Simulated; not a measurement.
# Au3S: structure types compared, part 3 of 4

Aim: relax 2 candidate structures of Au3S by the same steps and rank them by energy.

DFT PBE, scalar-relativistic, plane waves, PAW.

**8. Rough relaxation on the coarse mesh (candidate B)**

Contents of input.yaml:

```yaml
crystal:
  lattice:
    - [4.437217183, 0.0, 0.0]
    - [-2.2186085915, 3.8427428027, 0.0]
    - [0.0, 0.0, 4.6830222819]
  atoms:
    - { symbol: S, position: [0.0, 0.0, 0.0] }
    - { symbol: Au, position: [0.0, 0.0, 0.5] }
    - { symbol: Au, position: [0.3333333333, 0.6666666667, 0.0] }
    - { symbol: Au, position: [0.6666666667, 0.3333333333, 0.0] }
basis:
  ecutwfc: 420
kpoints:
  mp_grid: { grid: [6, 6, 4] }
hamiltonian:
  xc: pbe
scf:
  occupations: { method: gaussian, width: 0.1 }
  lower_state_search: "off"
output:
  forces: true
  stress: true
  eigenvalues: true
relax:
  adjacent_minimum: "off"
  f_tol: 0.04
  max_steps: 70
  cell: { stress_tol: 0.4 }
```

Started as:

```
dft run input.yaml --threads 1 --pin off --max-ram 2560MiB --backend cpu --events-out ev --progress --plain --runs-dir out
```

The log of the run:

```text
Warning: RAYON_NUM_THREADS=1 ignored (pool sized by the plan → 1); use --threads N
Engine: dft, x86_64-unknown-linux-gnu
Pseudopotentials: kind: paw
Pseudopotential: S, paw, valence charge 6, recommended cutoff 420 eV (normal), S.paw
Pseudopotential: Au, paw, valence charge 19, recommended cutoff 420 eV (normal), Au.paw
Functional definition: PBE
  parameter kappa = 0.804
  parameter beta = 0.06672455060314922
  exchange = pbe_x(kappa = kappa, mu = beta*pi^2/3)
  correlation = pbe_c(beta = beta)
Crystal: 4 atoms, lattice volume = 79.851 Å³
Basis set: ecut = 420 eV, 1545 PW (Γ), exchange–correlation on 60×60×64 points (8 copies of the dense FFT grid, shifted against one another)
Bands: 38, of which v1, the nominal top of the filled ones, is band 32 counted from 1 (31 counted from 0)
Symmetry: 24 space group operations
Space group: P6/mmm (ITA 191), of the structure as read, at distance tolerance 4.3e-5 Å
k-points: 21 of 144
Non-local potential: S, projectors of the file, l = 0: 2, l = 1: 2, l = 2: 2
Non-local potential: Au, projectors of the file, l = 0: 3, l = 1: 2, l = 2: 2, l = 3: 1
PAW form: soft (Blöchl's): semilocal exchange-correlation on the pseudo side does not see the compensation charge
PAW one-centre angular grid: S, 110 points (default); XC on 64 Gauss nodes
PAW one-centre angular grid: Au, 590 points (default); XC on 64 Gauss nodes
Initial density: superposition of atomic densities (neutral atoms: chi_scale 0, normalization atom), corrected by the library's trained network
Initial wavefunctions: pseudopotential atomic-orbital guess
Functional: x = pbe(κ = 0.804, μ = 0.2195149727645171), c = pbe(β = 0.06672455060314922)
SCF iter   1: F=—  HF=-40347.505364 eV  |F-HF|=—  |Δ(HF+E_count)|=         —  Δρ=6.79e-3  dr2=3.94e-2  ethr=1.77e-3  ⟨swp⟩=5.8  Hψ=3106  notcnv=0
preconditioner: auto → LDOS  [metal: Δε(μ)=0.095 eV  Ē_g=9.386 eV  σ=0.100 eV  W_gap=0.44  n_scr=20 (ndim 8)  ℏωp=26.0 eV  f_vac=0.082  D(μ)=1.85/eV (n_scr^D=8)  β→1.0]
SCF iter   2: F=—  HF=-40347.499706 eV  |F-HF|=—  |Δ(HF+E_count)|=   5.66e-3  Δρ=3.84e-3  dr2=1.05e-2  ethr=6.25e-5  ⟨swp⟩=2.0  Hψ=1415  notcnv=0  defer=4
SCF iter   3: F=—  HF=-40347.497401 eV  |F-HF|=—  |Δ(HF+E_count)|=   2.31e-3  Δρ=1.87e-3  dr2=3.67e-3  ethr=1.67e-5  ⟨swp⟩=2.0  Hψ=1360  notcnv=0  defer=4
SCF iter   4: F=—  HF=-40347.496572 eV  |F-HF|=—  |Δ(HF+E_count)|=   8.29e-4  Δρ=7.91e-4  dr2=6.80e-4  ethr=5.83e-6  ⟨swp⟩=2.4  Hψ=1077  notcnv=0  defer=4
SCF iter   5: F=—  HF=-40347.496392 eV  |F-HF|=—  |Δ(HF+E_count)|=   1.80e-4  Δρ=1.65e-4  dr2=3.09e-5  ethr=1.08e-6  ⟨swp⟩=2.1  Hψ=1109  notcnv=0  defer=4
SCF iter   6: F=—  HF=-40347.496349 eV  |F-HF|=—  |Δ(HF+E_count)|=   4.34e-5  Δρ=2.64e-5  dr2=6.74e-7  ethr=4.91e-8  ⟨swp⟩=2.0  Hψ=1127  notcnv=0  defer=4
SCF iter   7: F=-40347.496349 eV  HF=-40347.496349 eV  |F-HF|=4.61e-9  |Δ(HF+E_count)|=   5.44e-8  Δρ=6.68e-6  dr2=1.08e-8  ethr=1.59e-10  ⟨swp⟩=9.4  Hψ=3649  notcnv=0
SCF 1 converged in 7 iterations: F = -40347.496349 eV  dr2 = 1.08e-8
relax step   1: F+E_penalty+E_count = -40347.49634877 eV  Δ(F+E_penalty+E_count) = +0.000e0 eV  max|allowed force component| = 1.480e-16 eV/Å  Δτ_max = 0.0000 Å  P = +19.170 GPa  Ω = 79.851 Å³  (7 SCF iters, dr2 threshold 1.00e-7 eV, accepted)
Crystal: 4 atoms, lattice volume = 89.251 Å³
Basis set: ecut = 420 eV, 1725 PW (Γ), exchange–correlation on 60×60×64 points (8 copies of the dense FFT grid, shifted against one another)
Initial density: handed on by an earlier stage of this run
Initial wavefunctions: those handed on with the density
iter 1 solved again at ethr=1.68e-4 eV; its pass at ethr=3.10e-3 eV (dr2=1.06e-1 eV) is discarded
SCF iter   1: F=—  HF=-40348.278359 eV  |F-HF|=—  |Δ(HF+E_count)|=         —  Δρ=8.53e-3  dr2=1.07e-1  ethr=1.68e-4  ⟨swp⟩=1.0  Hψ=4188  notcnv=0
preconditioner: auto → LDOS  [metal: Δε(μ)=0.082 eV  Ē_g=8.776 eV  σ=0.100 eV  W_gap=0.43  n_scr=20 (ndim 8)  ℏωp=24.5 eV  f_vac=0.104  D(μ)=2.59/eV (n_scr^D=20)  β→1.0]
SCF iter   2: F=—  HF=-40348.258748 eV  |F-HF|=—  |Δ(HF+E_count)|=   1.96e-2  Δρ=6.38e-3  dr2=3.15e-2  ethr=1.68e-4  ⟨swp⟩=2.0  Hψ=1295  notcnv=0
SCF iter   3: F=—  HF=-40348.251833 eV  |F-HF|=—  |Δ(HF+E_count)|=   6.91e-3  Δρ=2.31e-3  dr2=6.82e-3  ethr=4.99e-5  ⟨swp⟩=2.2  Hψ=1530  notcnv=0  defer=1
SCF iter   4: F=—  HF=-40348.250195 eV  |F-HF|=—  |Δ(HF+E_count)|=   1.64e-3  Δρ=7.05e-4  dr2=8.14e-4  ethr=1.08e-5  ⟨swp⟩=2.1  Hψ=1112  notcnv=0  defer=1
SCF iter   5: F=—  HF=-40348.249983 eV  |F-HF|=—  |Δ(HF+E_count)|=   2.12e-4  Δρ=1.40e-4  dr2=2.70e-5  ethr=1.29e-6  ⟨swp⟩=2.1  Hψ=1105  notcnv=0  defer=1
SCF iter   6: F=—  HF=-40348.250013 eV  |F-HF|=—  |Δ(HF+E_count)|=   3.03e-5  Δρ=4.30e-5  dr2=1.45e-6  ethr=4.28e-8  ⟨swp⟩=2.0  Hψ=1153  notcnv=0  defer=1
SCF iter   7: F=-40348.250013 eV  HF=-40348.250013 eV  |F-HF|=4.89e-8  |Δ(HF+E_count)|=   3.87e-7  Δρ=6.24e-6  dr2=6.34e-8  ethr=6.35e-10  ⟨swp⟩=8.7  Hψ=3337  notcnv=0
SCF 2 converged in 7 iterations: F = -40348.250013 eV  dr2 = 6.34e-8
relax step   2: F+E_penalty+E_count = -40348.25001271 eV  Δ(F+E_penalty+E_count) = -7.537e-1 eV  max|allowed force component| = 1.480e-16 eV/Å  Δτ_max = 0.0000 Å  P = +4.533 GPa  Ω = 89.251 Å³  energy of the carried Pulay correction = -2.789e-3 eV  (7 SCF iters, dr2 threshold 4.00e-7 eV, accepted)
Crystal: 4 atoms, lattice volume = 92.612 Å³
Basis set: ecut = 420 eV, 1797 PW (Γ), exchange–correlation on 60×60×64 points (8 copies of the dense FFT grid, shifted against one another)
iter 1 solved again at ethr=1.62e-5 eV; its pass at ethr=3.10e-3 eV (dr2=1.02e-2 eV) is discarded
SCF iter   1: F=—  HF=-40348.325588 eV  |F-HF|=—  |Δ(HF+E_count)|=         —  Δρ=2.66e-3  dr2=1.04e-2  ethr=1.62e-5  ⟨swp⟩=1.2  Hψ=3895  notcnv=0
preconditioner: auto → LDOS  [metal: Δε(μ)=0.069 eV  Ē_g=8.499 eV  σ=0.100 eV  W_gap=0.37  n_scr=20 (ndim 8)  ℏωp=24.1 eV  f_vac=0.113  D(μ)=2.58/eV (n_scr^D=20)  β→1.0]
SCF iter   2: F=—  HF=-40348.323880 eV  |F-HF|=—  |Δ(HF+E_count)|=   1.71e-3  Δρ=2.06e-3  dr2=3.40e-3  ethr=1.62e-5  ⟨swp⟩=2.0  Hψ=1175  notcnv=0
SCF iter   3: F=—  HF=-40348.323068 eV  |F-HF|=—  |Δ(HF+E_count)|=   8.12e-4  Δρ=5.95e-4  dr2=4.67e-4  ethr=5.40e-6  ⟨swp⟩=2.0  Hψ=1389  notcnv=0
SCF iter   4: F=—  HF=-40348.322931 eV  |F-HF|=—  |Δ(HF+E_count)|=   1.37e-4  Δρ=1.57e-4  dr2=4.12e-5  ethr=7.42e-7  ⟨swp⟩=2.0  Hψ=1051  notcnv=0
SCF iter   5: F=—  HF=-40348.323022 eV  |F-HF|=—  |Δ(HF+E_count)|=   9.12e-5  Δρ=4.65e-5  dr2=2.51e-6  ethr=6.54e-8  ⟨swp⟩=2.0  Hψ=1149  notcnv=0
SCF iter   6: F=-40348.323021 eV  HF=-40348.323021 eV  |F-HF|=1.12e-7  |Δ(HF+E_count)|=   6.13e-7  Δρ=1.30e-5  dr2=1.82e-7  ethr=6.35e-10  ⟨swp⟩=6.3  Hψ=3245  notcnv=0
SCF 3 converged in 6 iterations: F = -40348.323021 eV  dr2 = 1.82e-7
relax step   3: F+E_penalty+E_count = -40348.32302123 eV  Δ(F+E_penalty+E_count) = -7.301e-2 eV  max|allowed force component| = 2.914e-16 eV/Å  Δτ_max = 0.0000 Å  P = +1.226 GPa  Ω = 92.612 Å³  energy of the carried Pulay correction = -3.714e-3 eV  (6 SCF iters, dr2 threshold 4.00e-7 eV, accepted)
Crystal: 4 atoms, lattice volume = 94.025 Å³
iter 1 solved again at ethr=3.17e-6 eV; its pass at ethr=3.10e-3 eV (dr2=2.00e-3 eV) is discarded
SCF iter   1: F=—  HF=-40348.332463 eV  |F-HF|=—  |Δ(HF+E_count)|=         —  Δρ=1.14e-3  dr2=2.01e-3  ethr=3.17e-6  ⟨swp⟩=2.0  Hψ=3990  notcnv=0
preconditioner: auto → LDOS  [metal: Δε(μ)=0.056 eV  Ē_g=8.395 eV  σ=0.100 eV  W_gap=0.30  n_scr=20 (ndim 8)  ℏωp=23.9 eV  f_vac=0.117  D(μ)=2.53/eV (n_scr^D=20)  β→1.0]
SCF iter   2: F=—  HF=-40348.332136 eV  |F-HF|=—  |Δ(HF+E_count)|=   3.27e-4  Δρ=8.29e-4  dr2=5.70e-4  ethr=3.17e-6  ⟨swp⟩=2.0  Hψ=1160  notcnv=0
SCF iter   3: F=—  HF=-40348.331986 eV  |F-HF|=—  |Δ(HF+E_count)|=   1.49e-4  Δρ=2.56e-4  dr2=8.13e-5  ethr=9.05e-7  ⟨swp⟩=2.0  Hψ=1375  notcnv=0
SCF iter   4: F=—  HF=-40348.332080 eV  |F-HF|=—  |Δ(HF+E_count)|=   9.32e-5  Δρ=6.19e-5  dr2=6.10e-6  ethr=1.29e-7  ⟨swp⟩=2.1  Hψ=1137  notcnv=0
SCF iter   5: F=-40348.332078 eV  HF=-40348.332078 eV  |F-HF|=2.71e-7  |Δ(HF+E_count)|=   1.22e-6  Δρ=1.80e-5  dr2=3.23e-7  ethr=6.35e-10  ⟨swp⟩=3.3  Hψ=3231  notcnv=0
SCF 4 converged in 5 iterations: F = -40348.332078 eV  dr2 = 3.23e-7
relax step   4: F+E_penalty+E_count = -40348.33207804 eV  Δ(F+E_penalty+E_count) = -9.057e-3 eV  max|allowed force component| = 1.804e-16 eV/Å  Δτ_max = 0.0000 Å  P = +0.027 GPa  Ω = 94.025 Å³  energy of the carried Pulay correction = -4.094e-3 eV  (5 SCF iters, dr2 threshold 4.00e-7 eV, accepted)
Crystal: 4 atoms, lattice volume = 93.976 Å³
iter 1 solved again at ethr=1.75e-6 eV; its pass at ethr=3.10e-3 eV (dr2=1.10e-3 eV) is discarded
SCF iter   1: F=—  HF=-40348.333340 eV  |F-HF|=—  |Δ(HF+E_count)|=         —  Δρ=7.09e-4  dr2=1.09e-3  ethr=1.75e-6  ⟨swp⟩=2.0  Hψ=4037  notcnv=0
preconditioner: auto → LDOS  [metal: Δε(μ)=0.034 eV  Ē_g=8.385 eV  σ=0.100 eV  W_gap=0.19  n_scr=20 (ndim 8)  ℏωp=23.9 eV  f_vac=0.116  D(μ)=2.38/eV (n_scr^D=20)  β→1.0]
SCF iter   2: F=—  HF=-40348.333126 eV  |F-HF|=—  |Δ(HF+E_count)|=   2.14e-4  Δρ=2.52e-4  dr2=6.97e-5  ethr=1.73e-6  ⟨swp⟩=2.0  Hψ=991  notcnv=0
SCF iter   3: F=—  HF=-40348.333232 eV  |F-HF|=—  |Δ(HF+E_count)|=   1.06e-4  Δρ=1.82e-4  dr2=4.22e-5  ethr=1.11e-7  ⟨swp⟩=2.1  Hψ=1440  notcnv=0
SCF iter   4: F=—  HF=-40348.333222 eV  |F-HF|=—  |Δ(HF+E_count)|=   1.02e-5  Δρ=4.67e-5  dr2=1.97e-6  ethr=6.70e-8  ⟨swp⟩=2.0  Hψ=1385  notcnv=0
SCF iter   5: F=-40348.333222 eV  HF=-40348.333222 eV  |F-HF|=2.69e-7  |Δ(HF+E_count)|=   2.57e-7  Δρ=1.52e-5  dr2=3.28e-7  ethr=6.35e-10  ⟨swp⟩=5.5  Hψ=3132  notcnv=0
SCF 5 converged in 5 iterations: F = -40348.333222 eV  dr2 = 3.28e-7
relax step   5: F+E_penalty+E_count = -40348.33322158 eV  Δ(F+E_penalty+E_count) = -1.144e-3 eV  max|allowed force component| = 1.110e-16 eV/Å  Δτ_max = 0.0000 Å  P = +0.003 GPa  Ω = 93.976 Å³  energy of the carried Pulay correction = -4.086e-3 eV  (5 SCF iters, dr2 threshold 4.00e-7 eV, accepted)
Basis set: ecut = 420 eV, 1797 PW (Γ), exchange–correlation on 64×64×64 points (8 copies of the dense FFT grid, shifted against one another)
Initial wavefunctions: pseudopotential atomic-orbital guess (no wavefunctions were taken with the density)
iter 1 solved again at ethr=3.53e-7 eV; its pass at ethr=3.10e-3 eV (dr2=2.23e-4 eV) is discarded
SCF iter   1: F=—  HF=-40348.298459 eV  |F-HF|=—  |Δ(HF+E_count)|=         —  Δρ=1.75e-3  dr2=1.47e-4  ethr=3.53e-7  ⟨swp⟩=3.0  Hψ=4973  notcnv=0
preconditioner: auto → LDOS  [metal: Δε(μ)=0.045 eV  Ē_g=8.391 eV  σ=0.100 eV  W_gap=0.24  n_scr=20 (ndim 8)  ℏωp=23.9 eV  f_vac=0.115  D(μ)=2.43/eV (n_scr^D=20)  β→1.0]
SCF iter   2: F=—  HF=-40348.337308 eV  |F-HF|=—  |Δ(HF+E_count)|=   3.88e-2  Δρ=3.08e-4  dr2=1.29e-4  ethr=2.34e-7  ⟨swp⟩=2.6  Hψ=1254  notcnv=0
SCF iter   3: F=—  HF=-40348.337095 eV  |F-HF|=—  |Δ(HF+E_count)|=   2.14e-4  Δρ=1.37e-4  dr2=7.94e-6  ethr=2.05e-7  ⟨swp⟩=2.0  Hψ=1117  notcnv=0
SCF iter   4: F=—  HF=-40348.337252 eV  |F-HF|=—  |Δ(HF+E_count)|=   1.57e-4  Δρ=4.83e-5  dr2=2.40e-6  ethr=1.26e-8  ⟨swp⟩=2.1  Hψ=1190  notcnv=0
SCF iter   5: F=—  HF=-40348.337262 eV  |F-HF|=—  |Δ(HF+E_count)|=   1.01e-5  Δρ=6.31e-6  dr2=3.56e-8  ethr=3.81e-9  ⟨swp⟩=2.0  Hψ=1144  notcnv=0
SCF iter   6: F=—  HF=-40348.337262 eV  |F-HF|=—  |Δ(HF+E_count)|=   1.50e-8  Δρ=3.65e-6  dr2=1.40e-8  ethr=5.64e-11  ⟨swp⟩=2.0  Hψ=1395  notcnv=0
SCF iter   7: F=-40348.337262 eV  HF=-40348.337262 eV  |F-HF|=1.60e-10  |Δ(HF+E_count)|=   2.84e-9  Δρ=7.45e-7  dr2=7.54e-10  ethr=4.06e-12  ⟨swp⟩=3.0  Hψ=3080  notcnv=0
SCF 6 converged in 7 iterations: F = -40348.337262 eV  dr2 = 7.54e-10
relax step   6: F+E_penalty+E_count = -40348.33726168 eV  Δ(F+E_penalty+E_count) = -4.040e-3 eV  max|allowed force component| = 1.110e-16 eV/Å  Δτ_max = 0.0000 Å  P = +0.040 GPa  Ω = 93.976 Å³  stress off target by 5.51e-2 GPa  SCF on the basis re-selected at this cell (its energy is not comparable with the rows above)  (7 SCF iters)
basis re-selected at this cell: Δ(F+E_penalty+E_count) = -4.040e-3 eV, ΔP = +0.037 GPa vs the last step (what re-selecting the basis moved, of the pressure what is left beyond the Pulay correction that the steps carried, after the strain that the cell walked since its last selection, with what the two solves' SCF thresholds leave and, on support functions, any second-order correction that the steps lacked; it is no measure of the basis error at this ecutwfc). The dense FFT grid was sized anew with the basis: this SCF ran on 32×32×32 points, the steps before it on 30×30×32, so part of this shift can come from that change (see relax.cell in the input reference). This SCF's stress stands 5.51e-2 GPa from its target on what of the cell is left free (relax.cell.stress_tol is 4.00e-1 GPa) and its largest allowed force component is 1.11e-16 eV/Å (relax.f_tol is 4.00e-2 eV/Å): within both
SCF converged after 7 iterations
Free energy (F): -40348.337262 eV
Harris-Foulkes:  -40348.337262 eV  (|F-HF|=1.60e-10)
Internal energy: -40348.325108 eV  (E = F + TS)
E sigma→0 (E₀):  -40348.331185 eV
Entropy (-TS):   -0.012154 eV (-3.038 meV/atom)
Fermi energy:    11.221485 eV
--- Per-component energies (eV) ---
  E_band       = -1093.804261
  E_kinetic    = 1920.416748
  E_local      = -7982.884690  (includes V_loc(G=0)·N_el)
  E_nonlocal   = 253.183769
  E_hartree    = 3358.568995
  E_xc         = -777.862273
  E_vxc        = -908.434115  (∫ρ·V_xc dr)
  E_paw        = -29722.189767  (= ΣΔE_a)
  E_vpaw       = -1093.229925  (= ΣTr[D̂ρ^β])
  E_aug_tail   = 0.004238  (compensation charges beyond the density's cutoff)
  E_ewald      = -7397.562128
  E_smearing   = -0.012154  (= −TS)
  E_closure    = 0.000000  (closes the sum)
  Σ components = -40348.337262   (vs F -40348.337262, Δ=0.00e0)
--- Forces (eV/Å), atoms counted from 1 ---
  atom   1  S     -0.00000000    -0.00000000     0.00000000
  atom   2  Au     0.00000000     0.00000000     0.00000000
  atom   3  Au     0.00000000    -0.00000000     0.00000000
  atom   4  Au     0.00000000     0.00000000     0.00000000
  max |Σ_I F_I| component: 5.55e-17 eV/Å
--- Stress (GPa, compression-positive) ---
        0.055086      -0.000000       0.000000
       -0.000000       0.055086       0.000000
        0.000000       0.000000       0.008954
  P = ⅓ Tr σ = 0.0397 GPa (0.397 kbar)
--- Band table (eV; the first three rows and the last of 21) ---
  k-point 0: bands = ["-93.6150", "-93.5769", "-93.5646", "-45.3706", "-45.1715", "-45.1715", "-45.0378", "-45.0378", "-44.9492", "-44.9492", "-44.8954", "-44.8696", "-3.2265", "5.3006", "5.3006", "6.2962", "6.9288", "7.0719", "7.2528", "7.2528", "7.3142", "7.3142", "7.4513", "7.4513", "8.1037", "8.1037", "8.6570", "8.9108", "8.9108", "9.3663", "11.3788", "11.3788", "11.8774", "15.2159", "15.2159", "15.7603", "15.8567", "18.7364"]
  k-point 1: bands = ["-93.6150", "-93.5769", "-93.5646", "-45.3708", "-45.1715", "-45.1715", "-45.0377", "-45.0377", "-44.9492", "-44.9492", "-44.8955", "-44.8696", "-3.0074", "4.8075", "5.0766", "5.0766", "6.8945", "7.2282", "7.2282", "7.3031", "7.3133", "7.3133", "7.7193", "7.7193", "8.3016", "8.3016", "8.7268", "8.7879", "8.7879", "9.5525", "11.6113", "11.6113", "13.5086", "15.1965", "15.1965", "15.9781", "16.1363", "17.6058"]
  k-point 2: bands = ["-93.6150", "-93.5769", "-93.5646", "-45.3710", "-45.1715", "-45.1715", "-45.0377", "-45.0377", "-44.9493", "-44.9493", "-44.8956", "-44.8697", "-2.7546", "3.7167", "4.9003", "4.9003", "7.1094", "7.1473", "7.1473", "7.2790", "7.2790", "7.8057", "8.2112", "8.2112", "8.4528", "8.4528", "8.5282", "8.5282", "8.6696", "8.7987", "11.9089", "11.9089", "15.1102", "15.1757", "15.1757", "16.3247", "16.6928", "16.6928"]
  k-point 20: bands = ["-93.6150", "-93.5707", "-93.5707", "-45.3711", "-45.1849", "-45.1048", "-45.1048", "-45.0242", "-44.9494", "-44.9494", "-44.8825", "-44.8825", "-2.4591", "3.6488", "4.8895", "4.8895", "6.5114", "6.7490", "6.7490", "7.0661", "7.7248", "7.7248", "8.1487", "8.1487", "8.2009", "8.2009", "8.9462", "9.2589", "9.2589", "9.5226", "9.5482", "13.3230", "13.3230", "14.4618", "14.4618", "15.6308", "17.3695", "19.3271"]
--- Relaxed structure (5 steps of the walk, 5 accepted, 1 SCFs on fresh bases) ---
  F+E_penalty+E_count = -40348.33726168 eV   max|allowed force component| = 1.110e-16 eV/Å   (the final SCF, on the basis selected at the relaxed cell)
  cell:  # Å, volume = 93.9758 Å³
    - [4.775753331105727, 1.6537778961869138e-35, 0.0]
    - [-2.3878766655528634, 4.135923706945714, 0.0]
    - [0.0, 0.0, 4.757749334740839]
  atoms:
    - { symbol: S, position: [6.080126776932055e-35, -9.63217368938415e-35, 0.0] }
    - { symbol: Au, position: [4.053562816793273e-35, -6.813000902247326e-35, 0.5] }
    - { symbol: Au, position: [0.3333333333333333, 0.6666666666666667, 0.0] }
    - { symbol: Au, position: [0.6666666666666667, 0.3333333333333333, 0.0] }
```

It took 23 s on 1 thread of Intel Xeon Platinum 8488C (Sapphire Rapids), shared host; peak memory 0.42 GiB.

The steps of the relaxation:

| step | E - E(step 1) (eV/cell) | largest force component (eV/Å) | pressure (GPa) | volume (Å³) |
| --- | --- | --- | --- | --- |
| 1 | 0.0000 | 0.0000 | 19.17 | 79.85 |
| 2 | -0.7537 | 0.0000 | 4.53 | 89.25 |
| 3 | -0.8267 | 0.0000 | 1.23 | 92.61 |
| 4 | -0.8357 | 0.0000 | 0.03 | 94.03 |
| 5 | -0.8369 | 0.0000 | 0.00 | 93.98 |
| 6 | -0.8409 | 0.0000 | 0.04 | 93.98 |

Step 1 is the start. Step 6 repeats the geometry before it on a plane-wave basis chosen anew for that cell, so its energy need not be comparable with the rows above.

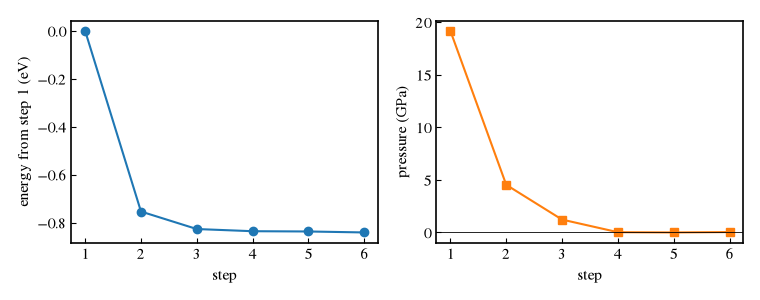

Energy and pressure along the relaxation.

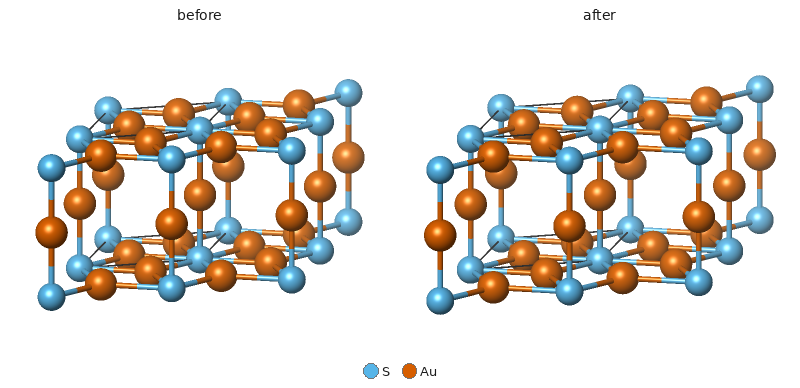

Before and after, at one scale.

|  | before | after | change |
| --- | --- | --- | --- |
| a (Å) | 4.437 | 4.776 | +7.6 % |
| b (Å) | 4.437 | 4.776 | +7.6 % |
| c (Å) | 4.683 | 4.758 | +1.6 % |
| volume (Å³/atom) | 19.96 | 23.49 | +17.7 % |
| shortest distance (Å) | 2.342 | 2.379 | +1.6 % |
| space group (0.01 Å) | P6/mmm | P6/mmm | same |

The run keeps the 24 symmetry operations of the start, so it could not have lowered the symmetry.

(Continued in part 4 of 4.)
